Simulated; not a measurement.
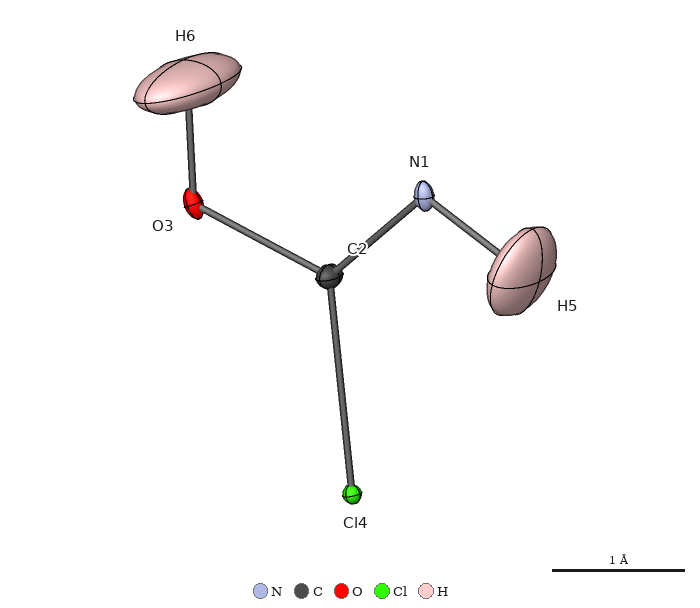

Displacement ellipsoids at the 50 % level, enlarged 1.5 times, from the internal vibrations of the free molecule (harmonic, no overall translation or rotation; no half-axis is drawn under 0.075 Å). Vibrations computed with RKS PBE0-D4/def2-TZVP. Temperature: 600 K.

Which atom has the largest mean-square displacement?

Answer. H6, with U_eq = 0.0261 Å².

Does H6 move more along its bond or across it?

Answer. Across it: the root-mean-square amplitude is 0.082 Å along the bond and up to 0.228 Å across, since bending and torsion are softer than stretching.

List U_eq and the three principal root-mean-square amplitudes for each kind of atom.

```
atom  U_eq (Å²)   rms amplitudes (Å)
  N1     0.0014  0.022, 0.035, 0.051
  C2     0.0020  0.039, 0.041, 0.053
  O3     0.0014  0.019, 0.032, 0.053
 Cl4    0.00048  0.006, 0.022, 0.030
  H5     0.0190  0.074, 0.159, 0.162
  H6     0.0261  0.080, 0.140, 0.228
```

Time and hardware: a run of the PBE0-D4/def2-TZVP vibrational analysis behind this (6 atoms in its input) took 58 s on 2 threads of Arm Neoverse V1. Command: `dft run in.yaml --threads 2 --pin off --events-out ev --progress --plain --max-ram 4352MiB`. The host was shared, and the program was a development build.
